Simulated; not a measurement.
BH₄SOCl: several calculations on one system

Part 1: Relaxation

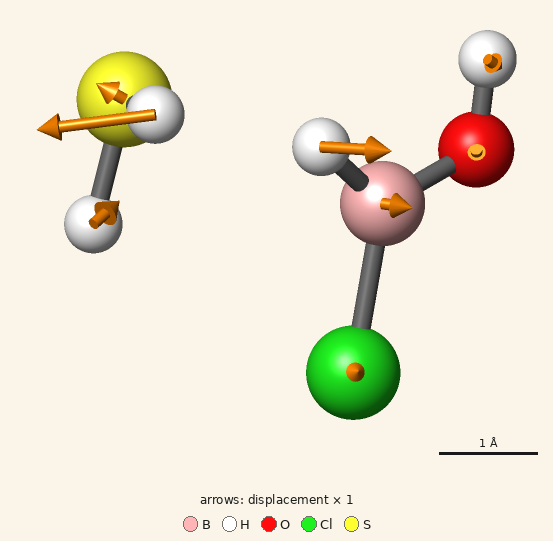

This is a relaxation of BH4SOCl. The starting structure is drawn; orange arrows show the displacements, at their true length. The two geometries are superimposed by the best rigid fit.

The picture is a ball-and-stick view, seen at a tilt.

The run was meant to prepare an end point of a later path (reaction) calculation, from a guessed geometry; whether the relaxed structure still is that end point isn't judged here.

The calculation used RHF/def2-SVP.

The input:
```yaml
crystal:
  periodic: [false, false, false]
  atoms:
    - { symbol: B, position_ang: [-0.091689, -0.367142, -0.151803] }
    - { symbol: H, position_ang: [-0.037003, -0.403889, 1.036737] }
    - { symbol: O, position_ang: [0.974759, -0.418886, -0.942696] }
    - { symbol: H, position_ang: [1.805568, -0.420886, -0.493707] }
    - { symbol: Cl, position_ang: [-1.70019, -0.347648, -0.90554] }
    - { symbol: S, position_ang: [-0.096778, 2.496602, 1.041213] }
    - { symbol: H, position_ang: [-1.321623, 2.59865, 0.522138] }
    - { symbol: H, position_ang: [-0.366044, 1.3223, 1.689558] }
basis:
  gaussian: { orbitals: def2-SVP }
hamiltonian:
  xc: hf
relax:
  f_tol: 0.03
  max_steps: 50
```

Launched with:
```bash
dft run input.yaml --threads 1 --pin off --max-ram 2048MiB --backend cpu --events-out ev --progress --plain --runs-dir out
```

**Atoms of which element are displaced furthest, and by how much?**

Hydrogen: up to 1.25 Å, against 0.35 Å for sulfur.

**Describe the change and its energy.**

Over 17 accepted moves (19 points after the start) the energy falls by 6.57 kcal/mol. The largest force component goes from 1.2 to 0.022 eV/Å. The line search rejected the trial steps at points 5, 13 of the run, counted from 0. The forces were under the threshold at step 14 (counted from 0), but the run went on from there. The atom that moves furthest after the best rigid fit is H8 (1.25 Å). Largest moves by element: H 1.25 Å, S 0.35 Å, B 0.34 Å, Cl 0.20 Å, O 0.17 Å. Among the contacts that change: S6–H8 1.368 → 1.335 Å. Cost: 30 s on 1 thread of Arm Neoverse V2, on a shared host, peak memory 0.15 GiB.

Limits of the set-up: Hartree-Fock leaves out electron correlation.

Part 2: Relaxation

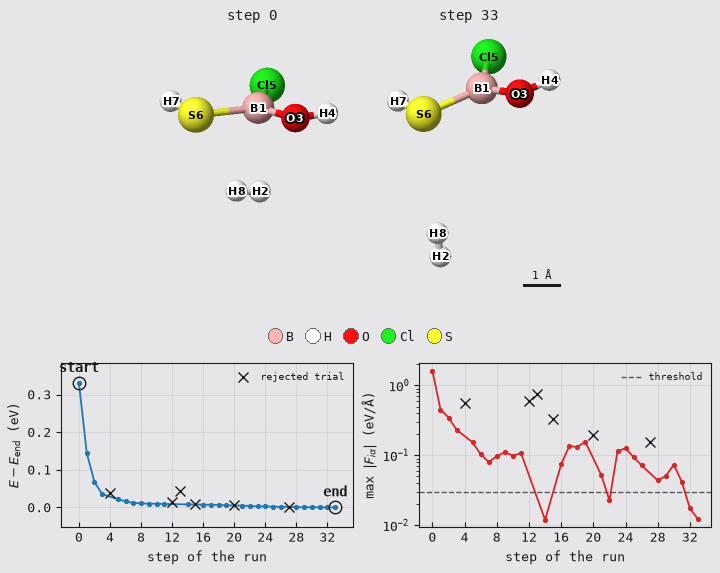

First and last geometry of a relaxation of BH$_{4}$SOCl, with the history of the run. Style: ball-and-stick. Shown face on.

The run was meant to prepare an end point of a later path (reaction) calculation, from a guessed geometry; whether the relaxed structure still is that end point isn't judged here.

All numbers below come from RHF/def2-SVP. (no spin polarisation; force threshold 0.03 eV/Å; at most 50 steps)

> Did the run converge, and what did it change?

It converged. Over 27 accepted moves (33 points after the start) the energy falls by 0.330 eV. Largest force component: 1.6 eV/Å at the start, 0.012 eV/Å at the end. The line search rejected the trial steps at points 4, 12, 13, 15, 20, 27 of the run, counted from 0. The forces were under the threshold at step 14 (counted from 0), but the run went on from there. The largest move after the best rigid fit is that of H2, 2.06 Å. Largest moves by element: H 2.06 Å, Cl 0.84 Å, O 0.72 Å, B 0.59 Å, S 0.33 Å. Some distances before and after: B1–S6 1.862 → 1.818 Å, H2–H8 0.710 → 0.747 Å. The run took 48 s on 1 thread of Arm Neoverse V2, with other jobs on the host, peak memory 0.15 GiB.

| step | E − E(0), eV | largest force component, eV/Å | note |
| --- | --- | --- | --- |
| 0 | 0.0000 | 1.6312 |  |
| 1 | -0.1854 | 0.4534 |  |
| 2 | -0.2632 | 0.3477 |  |
| 3 | -0.2951 | 0.2329 |  |
| 4 | -0.2930 | 0.5578 | rejected |
| 5 | -0.3085 | 0.1531 |  |
| 6 | -0.3144 | 0.1034 |  |
| 7 | -0.3182 | 0.0802 |  |
| 8 | -0.3198 | 0.0973 |  |
| 9 | -0.3204 | 0.1116 |  |
| 10 | -0.3208 | 0.0985 |  |
| 11 | -0.3213 | 0.1085 |  |
| 12 | -0.3151 | 0.5990 | rejected |
| 14 | -0.3223 | 0.0119 |  |
| 15 | -0.3218 | 0.3335 | rejected |
| 16 | -0.3229 | 0.0745 |  |
| 17 | -0.3233 | 0.1357 |  |
| 18 | -0.3238 | 0.1320 |  |
| 20 | -0.3244 | 0.1963 | rejected |
| 21 | -0.3255 | 0.0519 |  |
| 22 | -0.3266 | 0.0226 |  |
| 23 | -0.3275 | 0.1147 |  |
| 25 | -0.3283 | 0.0944 |  |
| 26 | -0.3290 | 0.0718 |  |
| 27 | -0.3285 | 0.1539 | rejected |
| 28 | -0.3294 | 0.0438 |  |
| 29 | -0.3299 | 0.0508 |  |
| 31 | -0.3302 | 0.0416 |  |
| 32 | -0.3303 | 0.0174 |  |
| 33 | -0.3304 | 0.0123 |  |

Limits of the set-up: the start holds two separate molecules, 2.4 Å apart at their closest, whose relative position is a soft coordinate and is computed without a dispersion correction; Hartree-Fock leaves out electron correlation.

Part 3: Path

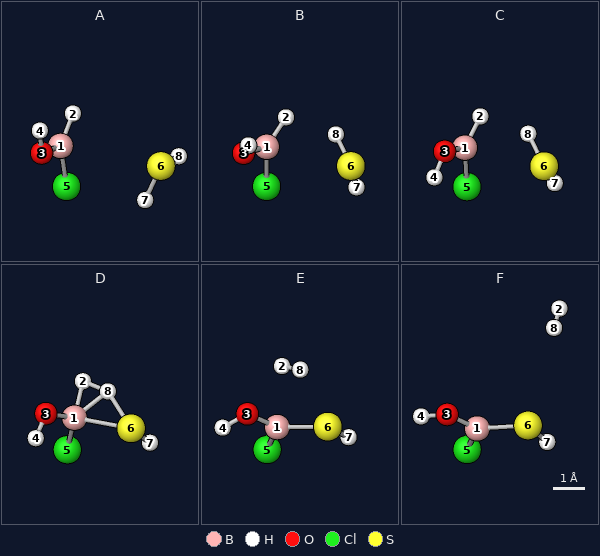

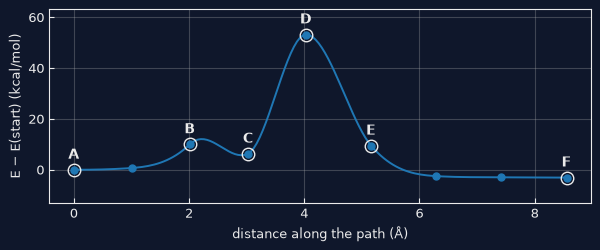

NEB run on BH₄SOCl, made up at the start of BH2OCl and H2S. Images are numbered from 0 (start) to 8 (end). Frames A to F are images 0, 2, 3, 4, 5, 8. A ball-and-stick model, seen from a free direction.

All numbers below come from an electronic-structure code, RHF/def2-SVP. Run with 7 movable images; climbing image; force threshold 0.05 eV/Å; iteration limit 60; starting path through a guess of the saddle point.

What happens along the path, and what is the barrier?

The path has more than one stage, and so few images may leave a stage unresolved. Breaking: B1–H2 (1.19 → 1.32 at the top → 4.89 Å), S6–H8 (1.34 → 1.67 at the top → 3.54 Å). Forming: B1–S6 (3.72 → 2.11 at the top → 1.82 Å), H2–H8 (3.85 → 1.02 at the top → 0.75 Å). The highest point, image 4, lies 53.2 kcal/mol above the start and 56.3 kcal/mol above the end; the end is at −3.1 kcal/mol relative to the start. The profile has 2 maxima (images 2, 4) with a dip at image 3 (+6.3 kcal/mol), so the process runs in steps. The band converged in 22 iterations. The largest component of the band force went from 14 to 0.05 eV/Å. The climbing image converged on the top of the path. Its vibrational analysis gives one imaginary mode (1441i cm⁻¹), as a transition state must have.

Limits of the set-up: the start holds two separate molecules, 3.4 Å apart at their closest, whose relative position is a soft coordinate and is computed without a dispersion correction; Hartree-Fock leaves out electron correlation.
